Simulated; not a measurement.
The calculation's input:

```
crystal:
  lattice:
    - [3.7546338343, 0.0, 0.0]
    - [-1.8773169171, 3.2516082824, 0.0]
    - [0.0, 0.0, 23.8752120496]
  atoms:
    - { symbol: Zr, position: [0.0, 0.0, 0.2552355556] }
    - { symbol: Se, position: [0.3333333333, 0.6666666667, 0.3219911098] }
    - { symbol: Se, position: [0.6666666667, 0.3333333333, 0.1884800014] }
    - { symbol: Zr, position: [0.0, 0.0, 0.5567032875] }
    - { symbol: Se, position: [0.3333333333, 0.6666666667, 0.6234588417] }
    - { symbol: Se, position: [0.6666666667, 0.3333333333, 0.4899477333] }
basis:
  ecutwfc: 420
kpoints:
  mp_grid: { grid: [9, 9, 1] }
hamiltonian:
  xc: pbe
  pseudopotentials: { kind: paw, paw: { folder: soft_1 } }
  dispersion: d3bj
scf:
  occupations: { method: gaussian, width: 0.05 }
output:
  forces: true
  eigenvalues: true
  write_density: true
  write_potential: true
  elf: true
  volumetric_format: npy
efield:
  axis: 3
  dipole_correction: true
  ramp_width: 0.04
```

Launched as:

```sh
dft run input.yaml --threads 2 --pin off --max-ram 6144MiB --backend cpu --events-out ev --progress --plain --runs-dir out
```

A point of a scan over the structure, not its minimum; PAW files of the earlier set (soft_1).

All numbers below come from DFT PBE+D3(BJ), scalar-relativistic, plane waves, PAW.

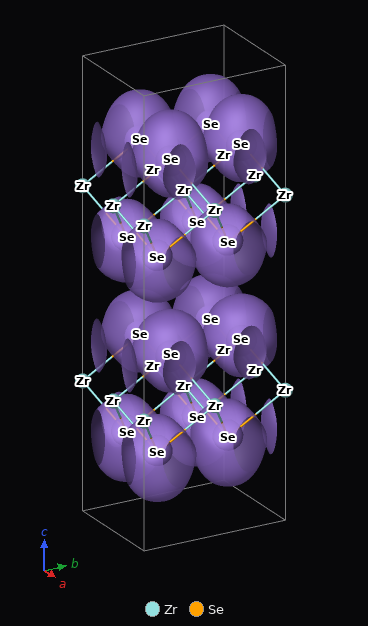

ZrSe2 (slab). Isosurface of the ELF at 0.6 (purple), seen slightly off an axis. Only the valence region is drawn (cores and ρ < 0.01 e/Å³ removed). Sticks mark near contacts.

**What do the ELF domains correspond to?**

At this value the surface marks out four regions wrapped around Se (the valence shell of each), counted in one cell of 6 atoms. Counts are for one cell; the picture repeats the cell along the surface. Along the contacts the grid gives the following. Zr–Se (2.69 Å): the ELF is about 0.45 at the midpoint.

**Does the calculation make it a metal, or give it a gap?**

It is gapped, with a Kohn–Sham gap of 0.37 eV on the k-point mesh (the band edges may lie off the mesh, which would make the gap smaller).

Time and hardware: the PBE+D3(BJ) single point behind this (6 atoms in its input) took 4.4 s of wall time on 2 threads of AMD EPYC 9R45 (Zen 5), with a peak memory of 0.64 GiB. The host was shared, so the time is rough. The program was a development build.
